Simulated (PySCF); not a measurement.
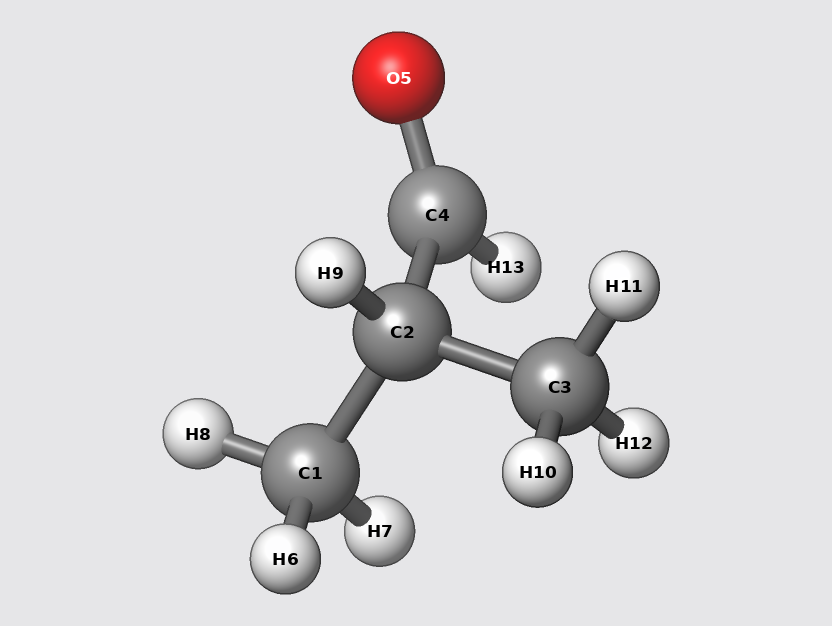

The computed structure is the end point of a GFN2-xTB optimisation. No frequency run is at hand to confirm it as a minimum. Electric field gradients from the ground-state density, PBE0/pcSseg-1 (PySCF 2.14.0), non-relativistic apart from any core potentials.

Give the largest field-gradient component, the quadrupole coupling constant and the asymmetry for 17O at O5 (Q = −25.6 mb), 2H at H6 (Q = 2.86 mb), 2H at H7 (Q = 2.86 mb), 2H at H8 (Q = 2.86 mb), 2H at H9 (Q = 2.86 mb).

| atom | V_zz (a.u.) | e²qQ/h (MHz) | η |
| --- | --- | --- | --- |
| O5 | −2.074 | 12.47 | 0.60 |
| H6 | 0.315 | 0.212 | 0.02 |
| H7 | 0.312 | 0.210 | 0.03 |
| H8 | 0.314 | 0.211 | 0.02 |
| H9 | 0.295 | 0.198 | 0.01 |

Time and hardware: the PBE0/pcSseg-1 NMR shielding run behind this (13 atoms in its input) needed 9.1 s of wall time on one thread of Arm Neoverse V1, with a peak memory of 0.61 GiB. The host was shared with other jobs.
